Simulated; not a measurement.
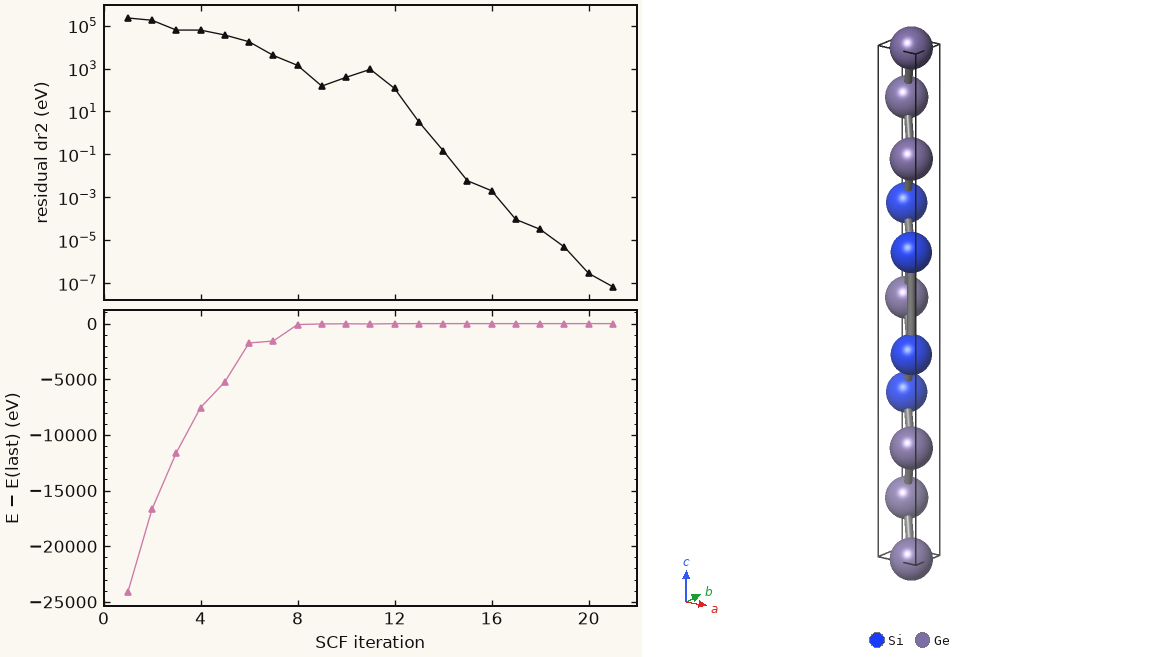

Beside the plot: the structure in its conventional cell.

The plot shows the SCF iterations of a calculation: density residual dr2, Harris–Foulkes energy less its last value. The starting density is a sum of atomic densities corrected by a trained network.

Si2Ge3 (10 atoms in the cell), run with an electronic-structure code.

```
crystal:
  lattice:
    - [1.53345773, 0.0, 0.0]
    - [-0.76672887, 1.32801335, 0.0]
    - [0.0, 0.0, 12.77066427]
  atoms:
    - { symbol: Si, position: [0.3333333333, 0.6666666667, 0.6851473871] }
    - { symbol: Si, position: [0.3333333333, 0.6666666667, 0.3148526129] }
    - { symbol: Si, position: [0.6666666667, 0.3333333333, 0.4000861035] }
    - { symbol: Si, position: [0.6666666667, 0.3333333333, 0.5999138965] }
    - { symbol: Ge, position: [0.3333333333, 0.6666666667, 0.8917773319] }
    - { symbol: Ge, position: [0.3333333333, 0.6666666667, 0.1082226681] }
    - { symbol: Ge, position: [0.3333333333, 0.6666666667, 0.5] }
    - { symbol: Ge, position: [0.6666666667, 0.3333333333, 0.7827707071] }
    - { symbol: Ge, position: [0.6666666667, 0.3333333333, 0.0] }
    - { symbol: Ge, position: [0.6666666667, 0.3333333333, 0.2172292929] }
basis:
  ecutwfc: 420
kpoints:
  mp_grid: { grid: [12, 12, 2] }
hamiltonian:
  xc: pbe
scf:
  occupations: { method: gaussian, width: 0.1 }
  max_iter: 60
output:
  forces: true
  eigenvalues: true
  stress: true
```

Launched with:
```bash
dft run input.yaml --threads 1 --pin off --max-ram 2560MiB --backend cpu --events-out ev --progress --plain --runs-dir out
```

Q: How did this run end?

A: The run converged; it took 21 iterations. The residual falls unevenly and jumps up by a factor of two or more twice on the way down.

Q: Read the residual at the first and at the last step drawn.

A: It starts near 2 × 10⁵ and ends near 7 × 10⁻⁸ eV.

Q: Is anything amiss with this input?

A: The input holds a fault (a lattice far too small). The SCF closed all the same, which doesn't make the results meaningful for the real system.

Timing: the run behind this (10 atoms in its input) took 2.3 min of wall time on one thread of Intel Xeon at 2.7 GHz, with a peak memory of 0.37 GiB. The host was shared with other jobs. The program was a development build.
